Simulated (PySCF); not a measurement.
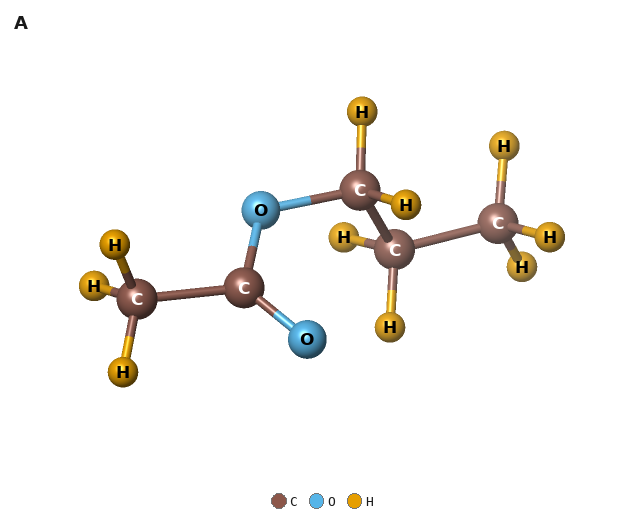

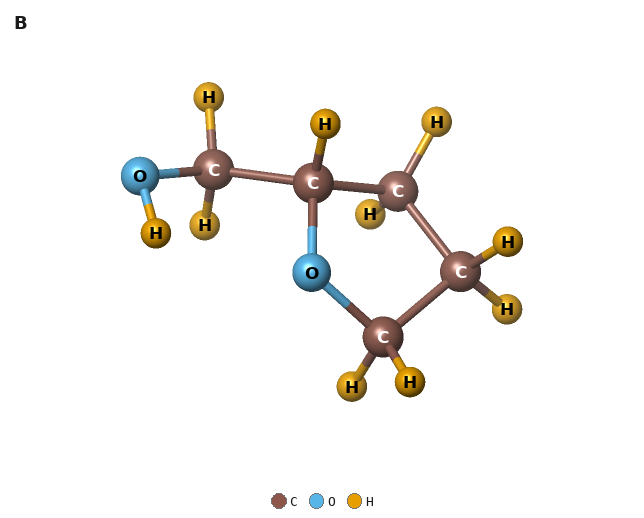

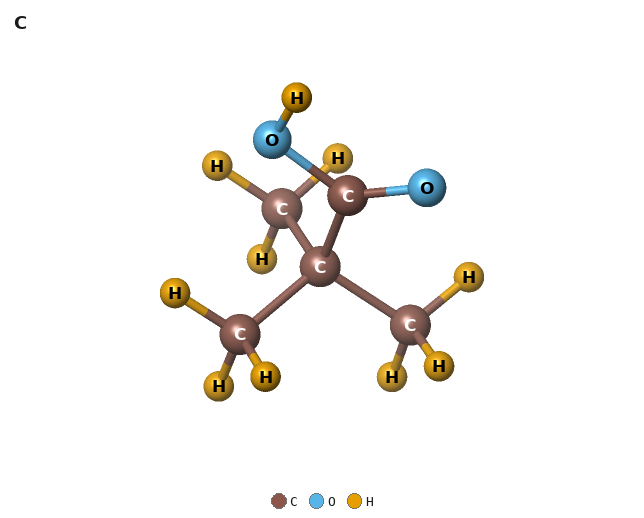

3 stationary structures of one formula. Geometries: PBE0-D3(BJ)/def2-SVP. Electronic energies: PBE0-D3(BJ)/def2-SVP (PySCF 2.14.0), without zero-point energy. No frequency run is at hand to confirm each as a minimum. Each is one conformer, not always the lowest.

**Are they conformers, stereoisomers or constitutional isomers?**

They are constitutional isomers of C5H10O2: A `CCCOC(C)=O`, B `OC[C@@H]1CCCO1`, C `CC(C)(C)C(=O)O`.

**Rank them by energy, lowest first.**

C is lowest; A lies 9.0 kcal/mol above it, B lies 28.4 kcal/mol above it.

Time and hardware: 3 timed runs behind this (PBE0-D3(BJ)/def2-SVP geometry optimisation; inputs of 17 atoms) took 46 s to 2.1 min of wall time each, on one thread (processor not recorded).
